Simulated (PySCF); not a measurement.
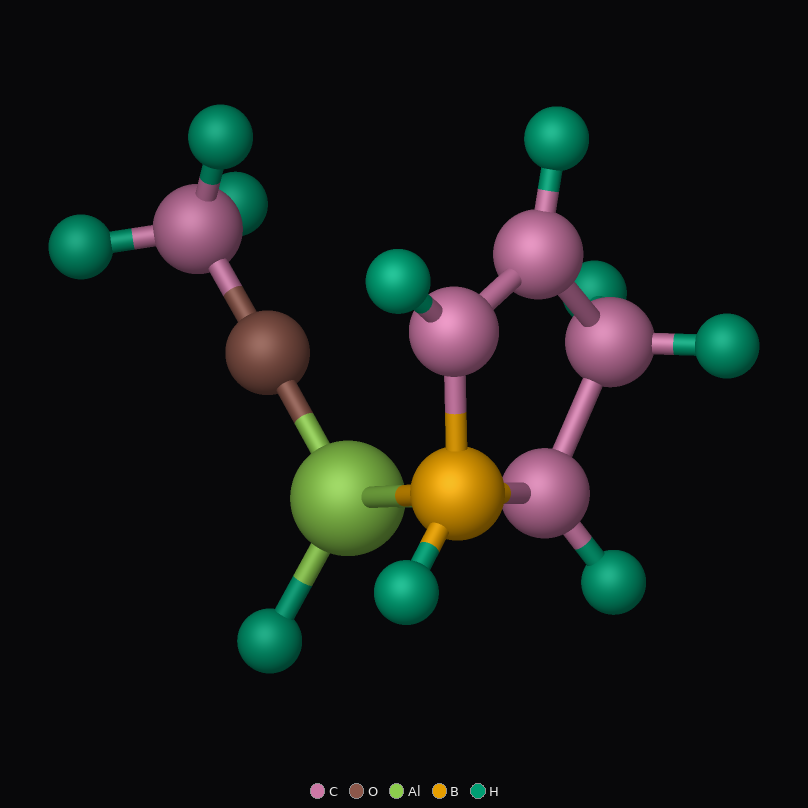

Computed geometry: GFN2-xTB optimisation. No frequency run is at hand to confirm it as a minimum. Properties computed with CAM-B3LYP/def2-SVPD, gas phase (PySCF 2.14.0). Excitations: vertical, linear response.

Question: What is the HOMO energy (Kohn–Sham orbital)?

Answer: −8.34 eV.

Question: Estimate the dipole moment.

Answer: 2.20 D.

Question: Estimate the lowest vertical singlet excitation.

Answer: 4.38 eV.

Question: Give the brightest of the 8 lowest singlets at this level.

Answer: 5.44 eV.

The geometry is semi-empirical. Around Al, B such bond lengths and angles can be off by a tenth of an ångström or more and by several degrees, and values that hang on the shape move with them.

The TDDFT CAM-B3LYP/def2-SVPD run behind this (18 atoms in its input) needed 2 min of wall time on one thread of Arm Neoverse N1, with a peak memory of 1.2 GiB. The host was shared with other jobs.
